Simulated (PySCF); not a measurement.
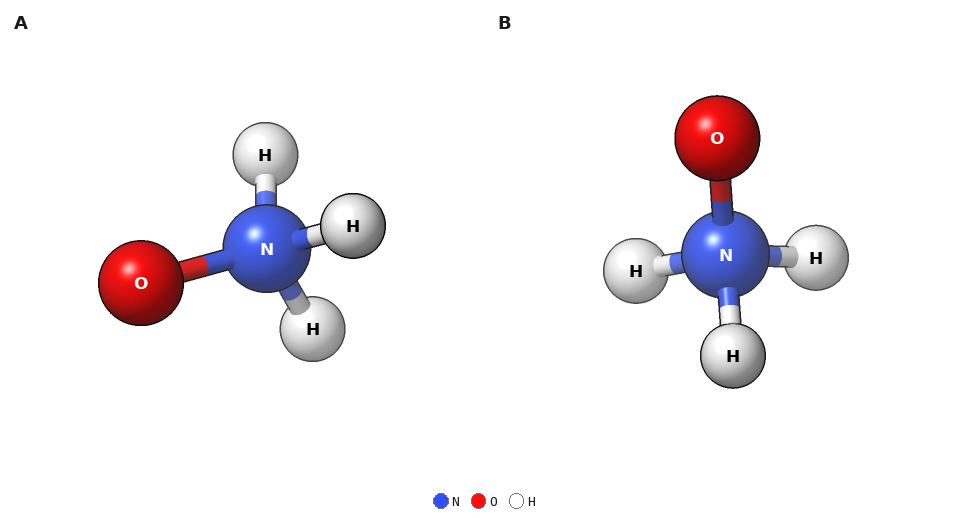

Depth is shown by fading: the farther an atom, the more it takes the colour of the background. The computed structure is the end point of a PBE0-D3(BJ)/def2-SVP optimisation. No frequency run is at hand to confirm it as a minimum.

How are A and B related: the same structure turned, mirror images, conformers, diastereomers or constitutional isomers?

Answer. They are the same structure, H3NO ([NH3+][O-]), seen from two directions. With point group C3v it is achiral, so its mirror image would be the same too.

The PBE0-D3(BJ)/def2-SVP geometry optimisation behind this (5 atoms in its input) took 7.4 s of wall time on one thread (processor not recorded).
